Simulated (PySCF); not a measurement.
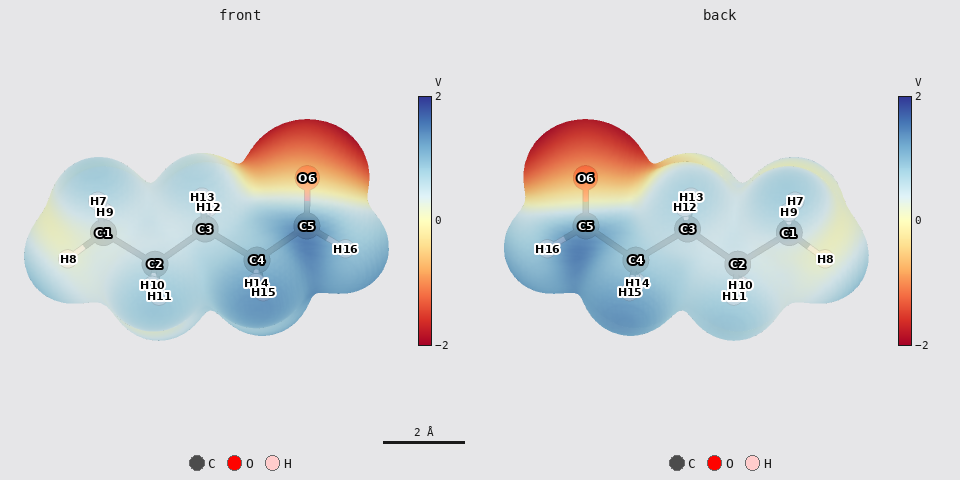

Figure. C$_{5}$H$_{10}$O (SMILES CCCCC=O). The electrostatic potential painted on the density surface at 0.004 e/bohr³, seen from the front and from behind; red is negative and blue positive.

Geometry: PBE0-D3(BJ)/def2-SVP.

Theory: PySCF 2.14.0, PBE0/pcSseg-1, SCF density, gas phase, non-relativistic.

```yaml
atoms:
  - { symbol: C, position_ang: [-2.3801, 0.2800, -0.2062] }
  - { symbol: C, position_ang: [-1.1255, -0.3014, 0.4250] }
  - { symbol: C, position_ang: [0.1558, 0.1969, -0.2273] }
  - { symbol: C, position_ang: [1.4145, -0.3810, 0.3902] }
  - { symbol: C, position_ang: [2.6909, 0.1276, -0.2150] }
  - { symbol: O, position_ang: [2.7520, 0.9412, -1.0975] }
  - { symbol: H, position_ang: [-2.3878, 1.3796, -0.1367] }
  - { symbol: H, position_ang: [-3.2922, -0.0916, 0.2844] }
  - { symbol: H, position_ang: [-2.4456, 0.0194, -1.2747] }
  - { symbol: H, position_ang: [-1.1049, -0.0575, 1.5024] }
  - { symbol: H, position_ang: [-1.1593, -1.4043, 0.3706] }
  - { symbol: H, position_ang: [0.1456, -0.0370, -1.3055] }
  - { symbol: H, position_ang: [0.2035, 1.2977, -0.1735] }
  - { symbol: H, position_ang: [1.4694, -0.1741, 1.4766] }
  - { symbol: H, position_ang: [1.4365, -1.4856, 0.3230] }
  - { symbol: H, position_ang: [3.6273, -0.3101, 0.2234] }
```

**Where is the surface potential most negative and most positive?**

The most negative region (about −1.9 V) lies over O6, the most positive (about +1.5 V) over the π face of C5. O6 is a likely acceptor of a hydrogen bond.

**How polar is the molecule by this calculation?**

Its dipole moment is 2.69 D.

The PBE0/pcSseg-1 NMR shielding run behind this (16 atoms in its input) took 15 s (wall time) on one thread of Intel Xeon 6975P-C, with a peak memory of 0.88 GiB. The host was shared with other jobs.
